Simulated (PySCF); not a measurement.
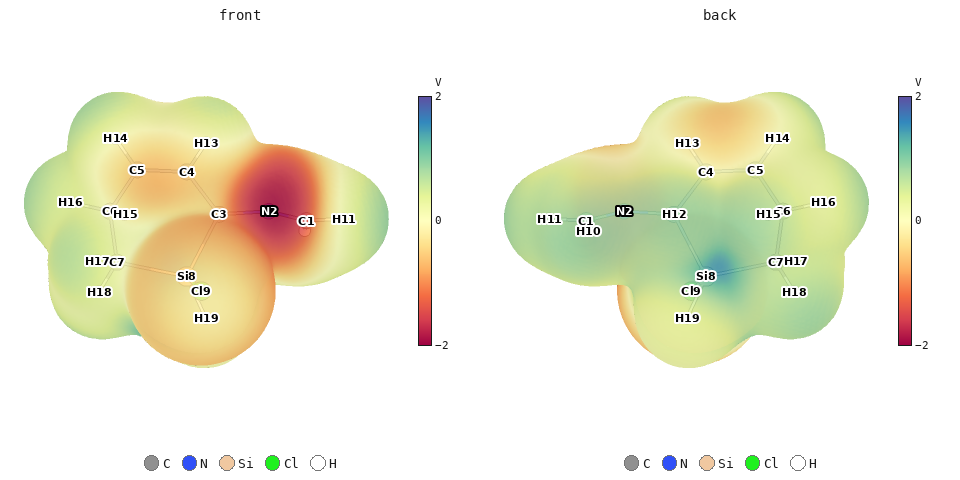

Figure. C6H10ClNSi. The molecular electrostatic potential painted on the density surface at 0.002 e/bohr³, seen from the front and from behind; the colour scale runs from red (negative) to blue (positive).

Geometry: GFN2-xTB.

Level of theory: PBE0/pcSseg-1, SCF density, gas phase, non-relativistic (PySCF).

The calculation's input:

```
{"job": {"kind": "nmr", "xc": "PBE0", "basis": "pcSseg-1"}, "charge": 0, "multiplicity": 1}
C      3.045900    -0.787813    -0.813536
N      2.248028    -0.310083     0.025062
C      0.912040     0.010045    -0.329822
C      0.478296     1.297769     0.297240
C     -0.775602     1.724715     0.241320
C     -1.861332     0.918637    -0.406357
C     -1.983883    -0.465533     0.255398
Si    -0.301071    -1.358774     0.295870
Cl     0.182149    -1.941140     2.156301
H      2.800348    -0.971511    -1.867218
H      4.044054    -1.040647    -0.489386
H      0.776161     0.071869    -1.427340
H      1.248428     1.859690     0.802906
H     -1.052066     2.668429     0.686992
H     -1.633235     0.783427    -1.468346
H     -2.815038     1.444002    -0.336815
H     -2.359035    -0.331958     1.271226
H     -2.732187    -1.051353    -0.277684
H     -0.231757    -2.510519    -0.608107
```

Launched as:

```sh
OMP_NUM_THREADS=1 python probes_run.py task.json out
```

> Which sites attract a positive test charge, and which a negative one?

A positive charge is drawn to the negative regions and a negative charge to the positive ones. The most negative region (about −1.8 V) lies over N2, the most positive (about +1.3 V) over Si8. N2 is a likely acceptor of a hydrogen bond.

> What dipole moment does the calculation give?

Its dipole moment is 2.72 D.

Cost: the PBE0/pcSseg-1 NMR shielding run behind this (19 atoms in its input) took 2.3 min of wall time on one thread of Intel Xeon at 2.5 GHz, with a peak memory of 1 GiB. The host was shared, so the time is rough.
